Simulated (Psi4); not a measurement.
**BHLYP/def2-SVP run of C3H5F (allyl fluoride)**

Aim: the vertical singlet–triplet gap of C3H5F (allyl fluoride) at BHLYP/def2-SVP, from 2 runs. 

The calculation is run with Psi4 1.11.

2 further runs of the same task are left out: 2 set aside as unsound or not needed.

### Step 1. The system as given

The species is C3H5F (9 atoms), meant as a singlet with charge 0. SMILES: `C=CCF`. The coordinates come from a PBE0-D4/def2-TZVP relaxation. This is one conformer, not always the lowest.

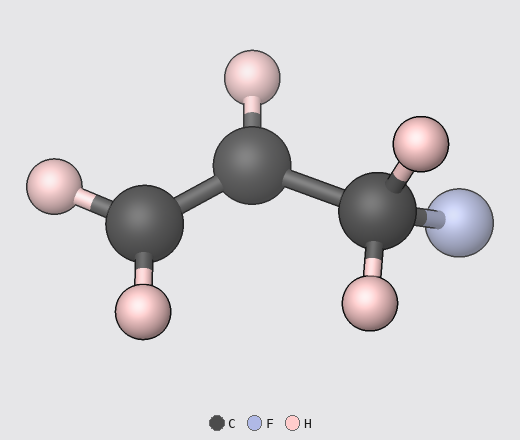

The structure, seen from a chosen angle (carbon dark grey, fluorine light blue, hydrogen pink).

### Step 2. A single-point energy at BHLYP/def2-SVP

Contents of input.json:

```json
{
 "schema_name": "qcschema_input",
 "schema_version": 1,
 "molecule": {
  "schema_name": "qcschema_molecule",
  "schema_version": 2,
  "symbols": ["C", "C", "C", "F", "H", "H", "H", "H", "H"],
  "geometry": [-1.0922617, 2.12121757, -1.14895348, 0.66612846, 0.40704701, -0.66782921, 0.37889009, -1.61155844, 1.26328191, 0.8135271, -3.96502335, 0.19331898, -0.79840929, 3.60786512, -2.52599691, -2.89449351, 2.1051549, -0.1683746, 2.45626602, 0.43595982, -1.67524221, 1.75706735, -1.38101185, 2.79150343, -1.52463104, -1.61061358, 2.06868319],
  "molecular_charge": 0,
  "molecular_multiplicity": 1,
  "fix_symmetry": "c1"
 },
 "driver": "energy",
 "model": {
  "method": "bhhlyp",
  "basis": "def2-SVP"
 },
 "keywords": {
  "reference": "rks",
  "puream": true,
  "e_convergence": 1e-09,
  "d_convergence": 1e-08,
  "scf_type": "pk",
  "dft_radial_points": 99,
  "dft_spherical_points": 590,
  "scf_properties": ["DIPOLE", "LOWDIN_CHARGES", "MULLIKEN_CHARGES"]
 }
}
```

Run with:

```bash
$ psi4 --qcschema input.json -n 1 --memory 1600MB
```

stdout:

```text
Psi4 1.11 release

   => Loading Basis Set <=

    Name: DEF2-SVP
    Role: ORBITAL
    Keyword: BASIS

         ---------------------------------------------------------
                                   SCF
                              RKS Reference
                        1 Threads,   1525 MiB Core
         ---------------------------------------------------------

  ==> Geometry <==

    Molecular point group: c1
    Full point group: C1

    Geometry (in Bohr), charge = 0, multiplicity = 1:

       Center              X                  Y                   Z               Mass
    ------------   -----------------  -----------------  -----------------  -----------------
         C           -1.323396126183     3.139690171554    -1.107731833152    12.000000000000
         C            0.434994033817     1.425519611554    -0.626607563152    12.000000000000
         C            0.147755663817    -0.593085838446     1.304503556848    12.000000000000
         F            0.582392673817    -2.946550748446     0.234540626848    18.998403162730
         H           -1.029543716183     4.626337721554    -2.484775263152     1.007825032230
         H           -3.125627936183     3.123627501554    -0.127152953152     1.007825032230
         H            2.225131593817     1.454432421554    -1.634020563152     1.007825032230
         H            1.525932923817    -0.362539248446     2.832725076848     1.007825032230
         H           -1.755765466183    -0.592140978446     2.109904836848     1.007825032230

  Running in c1 symmetry.

  Rotational constants: A =      0.94289  B =      0.14308  C =      0.13850 [cm^-1]
  Rotational constants: A =  28267.25222  B =   4289.34225  C =   4152.16179 [MHz]
  Nuclear repulsion =  114.580608380919870

  Charge       = 0
  Multiplicity = 1
  Electrons    = 32
  Nalpha       = 16
  Nbeta        = 16

  ==> Algorithm <==

  SCF Algorithm Type is PK.
  DIIS enabled.
  MOM disabled.
  Fractional occupation disabled.
  Guess Type is SAD.
  Energy threshold   = 1.00e-09
  Density threshold  = 1.00e-08
  Integral threshold = 1.00e-12

  ==> Primary Basis <==

  Basis Set: DEF2-SVP
    Blend: DEF2-SVP
    Number of shells: 39
    Number of basis functions: 81
    Number of Cartesian functions: 85
    Spherical Harmonics?: true
    Max angular momentum: 2

  ==> DFT Potential <==

   => LibXC <=

    Version 7.1.2

   => Composite Functional: BHANDHLYP <=

    BHandHLYP Hyb-GGA Exchange-Correlation Functional

    Defined through Gaussian implementation.

    Deriv               =              1
    GGA                 =           TRUE
    Meta                =          FALSE

    Exchange Hybrid     =           TRUE
    MP2 Hybrid          =          FALSE

   => Exchange Functionals <=

    0.5000         Becke 88

   => Exact (HF) Exchange <=

    0.5000               HF

   => Correlation Functionals <=

    1.0000   Lee, Yang & Parr

   => LibXC Density Thresholds  <==

    XC_HYB_GGA_XC_BHANDHLYP:  1.00E-15

   => Molecular Quadrature <=

    Radial Scheme          =       TREUTLER
    Pruning Scheme         =           NONE
    Nuclear Scheme         =       TREUTLER

    Blocking Scheme        =         OCTREE
    BS radius alpha        =              1
    Pruning alpha          =              1
    Radial Points          =             99
    Spherical Points       =            590
    Total Points           =         497498
    Total Blocks           =           3569
    Max Points             =            256
    Max Functions          =             80
    Weights Tolerance      =       1.00E-15

  ==> Integral Setup <==

  Using in-core PK algorithm.
   Calculation information:
      Number of atoms:                   9
      Number of AO shells:              39
      Number of primitives:             73
      Number of atomic orbitals:        85
      Number of basis functions:        81

      Integral cutoff                 1.00e-12
      Number of threads:                 1

  Performing in-core PK
  Using 11032362 doubles for integral storage.
  We computed 290642 shell quartets total.
  Whereas there are 304590 unique shell quartets.

  ==> DiskJK: Disk-Based J/K Matrices <==

    J tasked:                  Yes
    K tasked:                  Yes
    wK tasked:                  No
    Memory [MiB]:              328
    Schwarz Cutoff:          1E-12

  Cached 50.0% of DFT collocation blocks in 0.493 [GiB].

  Minimum eigenvalue in the overlap matrix is 2.4449559034E-03.
  Reciprocal condition number of the overlap matrix is 4.4044130259E-04.
    Using symmetric orthogonalization.

  ==> Pre-Iterations <==

  SCF Guess: Superposition of Atomic Densities via on-the-fly atomic UHF (no occupation information).

   -------------------------
    Irrep   Nso     Nmo
   -------------------------
     A         81      81
   -------------------------
    Total      81      81
   -------------------------

  ==> Iterations <==

                        Total Energy        Delta E     RMS |[F,P]|

   @RKS iter SAD:  -216.22859883939077   -2.16229e+02   0.00000e+00
   @RKS iter   1:  -216.72796398835069   -4.99365e-01   5.91623e-03 DIIS/ADIIS
   @RKS iter   2:  -216.79447252976323   -6.65085e-02   4.26269e-03 DIIS/ADIIS
   @RKS iter   3:  -216.85601789776007   -6.15454e-02   2.43213e-04 DIIS/ADIIS
   @RKS iter   4:  -216.85619118081291   -1.73283e-04   1.14250e-04 DIIS/ADIIS
   @RKS iter   5:  -216.85622808052130   -3.68997e-05   3.74994e-05 DIIS
   @RKS iter   6:  -216.85623163129642   -3.55078e-06   8.04714e-06 DIIS
   @RKS iter   7:  -216.85623181714146   -1.85845e-07   1.71779e-06 DIIS
   @RKS iter   8:  -216.85623182862983   -1.14884e-08   5.78376e-07 DIIS
   @RKS iter   9:  -216.85623182979418   -1.16435e-09   2.38251e-07 DIIS
   @RKS iter  10:  -216.85623183000664   -2.12452e-10   3.36178e-08 DIIS
   @RKS iter  11:  -216.85623183001513   -8.49809e-12   7.37822e-09 DIIS
  Energy and wave function converged.

  ==> Post-Iterations <==

   Electrons on quadrature grid:
      Ntotal   =   32.0000005504 ; deviation = 5.504e-07

    Orbital Energies [Eh]
    ---------------------

    Doubly Occupied:

       1A    -25.275378     2A    -10.671246     3A    -10.605927
       4A    -10.604622     5A     -1.316660     6A     -0.906726
       7A     -0.783483     8A     -0.659818     9A     -0.585739
      10A     -0.568895    11A     -0.553203    12A     -0.510912
      13A     -0.465211    14A     -0.418832    15A     -0.408551
      16A     -0.330425

    Virtual:

      17A      0.044444    18A      0.112165    19A      0.123644
      20A      0.141118    21A      0.181099    22A      0.191338
      23A      0.219824    24A      0.314929    25A      0.395881
      26A      0.457327    27A      0.483574    28A      0.495191
      29A      0.544528    30A      0.579872    31A      0.607796
      32A      0.653492    33A      0.689265    34A      0.708079
      35A      0.718379    36A      0.734731    37A      0.743282
      38A      0.753413    39A      0.776133    40A      0.865503
      41A      0.924308    42A      1.162180    43A      1.203216
      44A      1.280013    45A      1.287613    46A      1.338934
      47A      1.409096    48A      1.471140    49A      1.532080
      50A      1.695748    51A      1.712966    52A      1.744478
      53A      1.795394    54A      1.819814    55A      1.852114
      56A      1.888763    57A      1.902285    58A      1.954462
      59A      1.981395    60A      2.001265    61A      2.034000
      62A      2.095602    63A      2.205399    64A      2.277898
      65A      2.316303    66A      2.381024    67A      2.494058
      68A      2.523164    69A      2.624187    70A      2.659935
      71A      2.831369    72A      2.896538    73A      2.919026
      74A      3.038510    75A      3.151390    76A      3.267454
      77A      3.278640    78A      3.411517    79A      3.509630
      80A      3.541047    81A      3.918045

    Final Occupation by Irrep:
              A
    DOCC [    16 ]
    NA   [    16 ]
    NB   [    16 ]

  @RKS Final Energy:  -216.85623183001513

   => Energetics <=

    Nuclear Repulsion Energy =            114.5806083809198697
    One-Electron Energy =                -522.9015041382036770
    Two-Electron Energy =                 206.2576448672742799
    DFT Exchange-Correlation Energy =     -14.7929809400056484
    Empirical Dispersion Energy =           0.0000000000000000
    VV10 Nonlocal Energy =                  0.0000000000000000
    Total Energy =                       -216.8562318300151333

Computation Completed

Properties will be evaluated at   0.000000,   0.000000,   0.000000 [a0]

Properties computed using the SCF density matrix

 Multipole Moments:

 ------------------------------------------------------------------------------------
     Multipole            Electronic (a.u.)      Nuclear  (a.u.)        Total (a.u.)
 ------------------------------------------------------------------------------------

 L = 1.  Multiply by 2.5417464519 to convert [e a0] to [Debye]
 Dipole X            :          1.2514563           -1.3622171           -0.1107608
 Dipole Y            :         -4.8464501            5.5635043            0.7170543
 Dipole Z            :          0.0329262            0.2285317            0.2614579
 Magnitude           :                                                    0.7712296

 ------------------------------------------------------------------------------------
  Mulliken Charges: (a.u.)
   Center  Symbol    Alpha    Beta     Spin     Total
       1     C     3.02037  3.02037  0.00000 -0.04075
       2     C     3.07456  3.07456  0.00000 -0.14912
       3     C     2.81390  2.81390  0.00000  0.37219
       4     F     4.66619  4.66619  0.00000 -0.33238
       5     H     0.47775  0.47775  0.00000  0.04450
       6     H     0.48235  0.48235  0.00000  0.03529
       7     H     0.48242  0.48242  0.00000  0.03515
       8     H     0.48824  0.48824  0.00000  0.02352
       9     H     0.49421  0.49421  0.00000  0.01158

   Total alpha = 16.00000, Total beta = 16.00000, Total charge =  0.00000

  Lowdin Charges: (a.u.)
   Center  Symbol    Alpha    Beta     Spin     Total
       1     C     3.01844  3.01844  0.00000 -0.03688
       2     C     3.02466  3.02466  0.00000 -0.04932
       3     C     2.92613  2.92613  0.00000  0.14774
       4     F     4.58900  4.58900  0.00000 -0.17801
       5     H     0.48590  0.48590  0.00000  0.02819
       6     H     0.48811  0.48811  0.00000  0.02378
       7     H     0.48461  0.48461  0.00000  0.03078
       8     H     0.49070  0.49070  0.00000  0.01859
       9     H     0.49244  0.49244  0.00000  0.01513

  Total alpha = 16.00000, Total beta = 16.00000, Total charge = -0.00000

	total time  =         11 seconds =       0.18 minutes

    Psi4 run time: 0:00:11.32
```

The result, in JSON:

```text
{
 "driver": "energy",
 "model": {
  "method": "bhhlyp",
  "basis": "def2-SVP"
 },
 "success": true,
 "return_result": -216.85623183001513,
 "properties": {
  "calcinfo_nbasis": 81,
  "calcinfo_nmo": 81,
  "calcinfo_nalpha": 16,
  "calcinfo_nbeta": 16,
  "calcinfo_natom": 9,
  "nuclear_repulsion_energy": 114.58060838091987,
  "return_energy": -216.85623183001513,
  "scf_one_electron_energy": -522.9015041382037,
  "scf_two_electron_energy": 206.25764486727428,
  "scf_xc_energy": -14.792980940005648,
  "scf_dipole_moment": [-0.11076076084502162, 0.7170542676080238, 0.26145793367157066],
  "scf_total_energy": -216.85623183001513,
  "scf_iterations": 11
 }
}
```

Wall time 12 s (1 thread of AMD EPYC 9R14 (Zen 4), shared host); peak memory 0.83 GiB.

(Part 1 of 2 ends here.)
